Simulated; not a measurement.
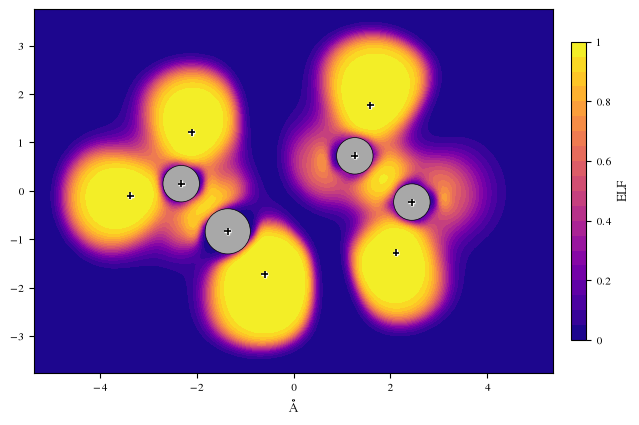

The electron localisation function on a plane through atoms (crosses mark nuclei in the plane; grey discs cover the cores).

Level of theory: RKS PBE0-D4/def2-TZVPP.

Candidates:
A. BCl₃···BCl₂H
B. FH₃OSi···SiH₄
C. CH₃B···C₂H₆

**Which candidate gave the map?**

Candidate C: CH₃B···C₂H₆ on the plane of atoms C2, C3 and H10, which holds B, C and H. C2···B1 (3.05 Å): the ELF is about 0.05 at the midpoint. C–B (1.38 Å): the ELF peaks at about 0.90 between the atoms (localised, covalent bonding).

Cost: 3 timed runs behind this (PBE0-D4/def2-TZVPP; inputs of 8 to 13 atoms) took 4.6 to 10 s of wall time each, on 4 to 8 threads of Intel Xeon at 2.5 GHz. The hosts were shared, so the times are rough. The program was a development build.
